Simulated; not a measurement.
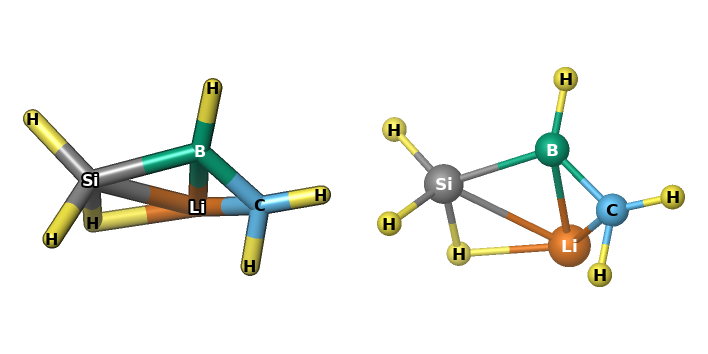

Figure made from data computed with an electronic-structure code.

Both panels show the same species.

Description:

Formula CH6BLiSi. This geometry has C1 symmetry.

Timing: the run behind this (10 atoms in its input) took 45 s of wall time on 2 threads of Arm Neoverse V2. The host was shared with other jobs. The program was a development build.
